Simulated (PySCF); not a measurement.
Atomic calculation, with input and output: Ce

Ce, configuration 1s2 2s2 2p6 3s2 3p6 3d10 4s2 4p6 4d10 4f1 5s2 5p6 5d1 6s2, multiplicity 3. Computed at this level: unrestricted BP86, jorge-DZP-DKH, spin-free X2C-1e, Gaussian nucleus (PySCF).

## Results in brief

| quantity | value |
| --- | --- |
| outcome | converged; a filled orbital lies above zero |
| total energy | −8853.4264 hartree |
| ⟨S²⟩ | 2.001 |
| ⟨L²⟩ | 18.07 |
| SCF iterations | 10 |
| hardware | 1 thread of Arm Neoverse V2, 23 GiB of memory available, shared host |
| wall time | 3.9 s |

## Remarks

The highest filled orbital (4f, 0.890 eV) lies above zero. Either the basis lacks functions of the right size for that shell or the functional's self-interaction leaves it unbound, so its level and radius depend on the basis and aren't properties of the atom. The driver held the occupations shell by shell, and empty d levels lie below the filled 4f. Radii and densities are those of the two-component orbitals, without the picture-change correction, so the innermost s shells come out slightly too small (about 1 % for 1s near Z = 40, more for heavier atoms). ⟨L²⟩ departs from that of the intended term, so the determinant mixes terms.

## Input file
```python
from pyscf import gto, scf, dft, mp, cc
import basis_set_exchange as bse
mol = gto.M(atom="Ce 0 0 0", charge=0, spin=2, symmetry="D2h",
            basis=gto.basis.parse(bse.get_basis("jorge-DZP-DKH", elements=["Ce"], fmt="nwchem", header=False)),
            nucmod="G")
mf = dft.UKS(mol, xc="B88,P86").sfx2c1e()
mf.irrep_nelec = {'Ag': (11, 10), 'B1g': (2, 2), 'B2g': (2, 2), 'B3g': (2, 2), 'B1u': (4, 4), 'B2u': (5, 4), 'B3u': (4, 4)}
mf.kernel()
```

The script is an equivalent of what the driver set up; the driver started from orbitals of its own, so the log can be shorter than this script's would be, and it computed the properties (radii, ⟨L²⟩, response) afterwards. It held the occupations shell by shell, which the script's counts by irreducible representation don't always enforce.

The run was one of a batch that the task file lists, launched with:
```bash
OMP_NUM_THREADS=1 python <driver script> TASK.json OUT
```

## Output (extracts)
```
damping factor = 0
level_shift factor = 0
DIIS = <class 'pyscf.scf.diis.CDIIS'>
diis_start_cycle = 1
diis_space = 10
diis_damp = 0
SCF conv_tol = 1e-09
SCF conv_tol_grad = None
number electrons alpha = 30  beta = 28
XC functionals = B88,P86
    A. D. Becke.,  Phys. Rev. A 38, 3098 (1988)
    J. P. Perdew.,  Phys. Rev. B 33, 8822 (1986)
cycle= 1 E= -8853.42574480294  delta_E= -0.00827  |g|= 0.0382  |ddm|=  1.2
cycle= 2 E= -8853.42608632757  delta_E= -0.000342  |g|= 0.0301  |ddm|= 0.282
cycle= 3 E= -8853.4264423081  delta_E= -0.000356  |g|= 0.00134  |ddm|= 0.112
cycle= 4 E= -8853.42644522927  delta_E= -2.92e-06  |g|= 0.000417  |ddm|= 0.011
cycle= 5 E= -8853.42644590948  delta_E= -6.8e-07  |g|= 0.000328  |ddm|= 0.00752
cycle= 6 E= -8853.42644612541  delta_E= -2.16e-07  |g|= 0.000152  |ddm|= 0.00326
cycle= 7 E= -8853.42644656299  delta_E= -4.38e-07  |g|= 0.000263  |ddm|= 0.00767
cycle= 8 E= -8853.42644635769  delta_E= 2.05e-07  |g|= 0.000207  |ddm|= 0.00292
cycle= 9 E= -8853.42644608504  delta_E= 2.73e-07  |g|= 1.85e-05  |ddm|= 0.00915
cycle= 10 E= -8853.42644608538  delta_E= -3.46e-10  |g|= 1.65e-05  |ddm|= 0.000172
converged SCF energy = -8853.42644608538  <S^2> = 2.0014418  2S+1 = 3.0009611
```

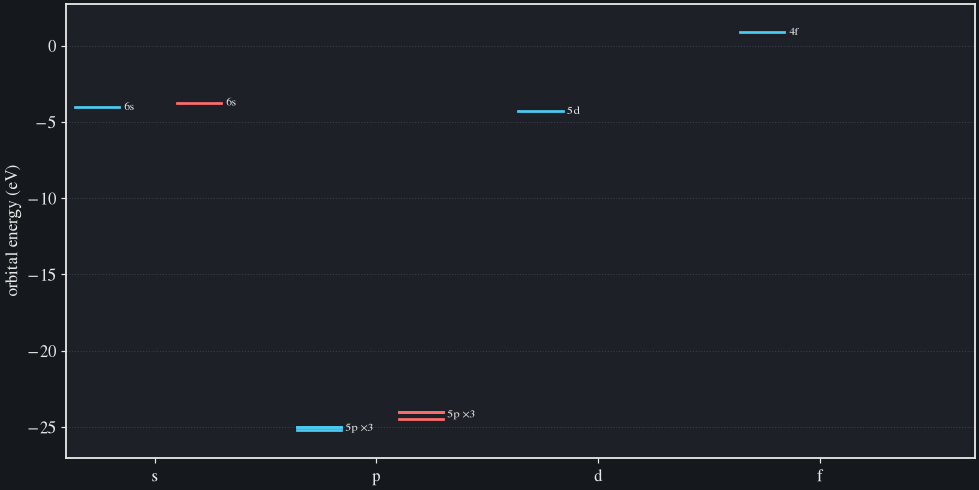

**Figure 1.** Orbital energies of the mean field, from the top down to −25.2 eV, by angular momentum, α spin at the left of each column and β at the right; ×n counts the orbitals under one label. Empty levels that the record names by l alone aren't drawn. The highest filled orbital is 4f α at 0.890 eV, the lowest empty one d α at −3.82 eV. A filled level above zero isn't a property of the atom (see the remarks).

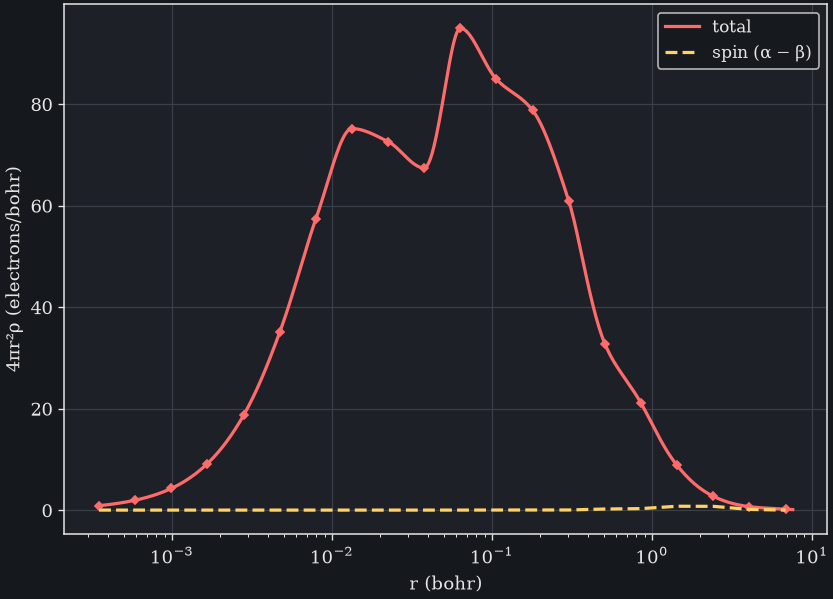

**Figure 2.** Spherically averaged radial density 4πr²ρ of the mean field and its spin part; markers are the stored points, which are sparse, and the line is a monotone interpolation between them. The largest stored value is 94.9 electrons/bohr at r = 0.064 bohr. Root-mean-square radii of the shells: 4d 0.795, 5s 1.61, 5p 1.84, 4f 2.00, 5d 2.83, 6s 4.88 bohr. That of 4f is set by the basis, since the level lies above zero.
